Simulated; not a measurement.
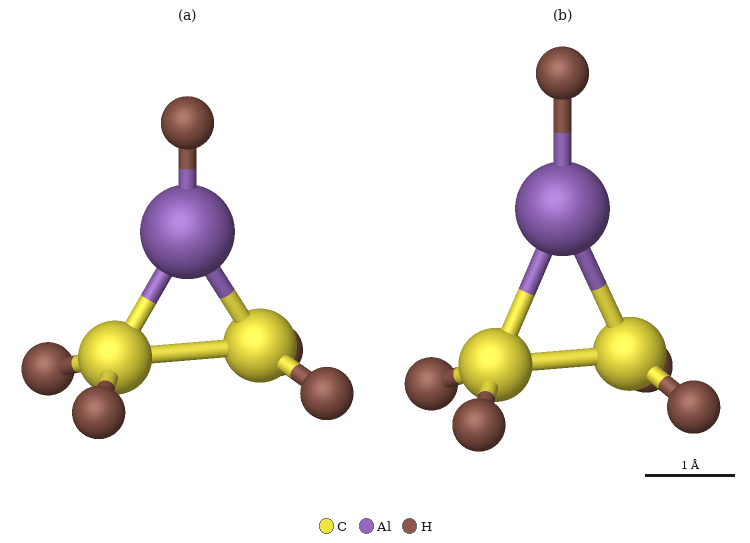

The structure of C2H5Al before (left) and after (right) a relaxation, at one scale.

A ball-and-stick model, seen at a tilt.

Level of theory: RKS PBE-D4/def2-SVP. Set-up: force threshold 0.03 eV/Å; at most 250 steps.

**Summarise the run.**

An H atom moves most after the best rigid fit: 0.58 Å. By element the largest moves are H 0.58 Å, Al 0.27 Å, C 0.11 Å. Some distances before and after: Al–H 1.275 → 1.588 Å, Al–C 1.644 → 1.933 Å, C–C 1.711 → 1.585 Å, C–H 1.136 → 1.108 Å. Among the angles between lasting bonds that change: C–Al–C 62.7° → 48.4°, C–C–Al 58.6° → 65.8°, C–Al–H 148.6° → 155.8°. After 5 geometry steps the energy has fallen by 3.229 eV. Largest force component: 6.9 eV/Å at the start, 0.011 eV/Å at the end.

The run behind this (8 atoms in its input) took 6 s on 2 threads of Intel Xeon 6975P-C. The host was shared with other jobs. The program was a development build.
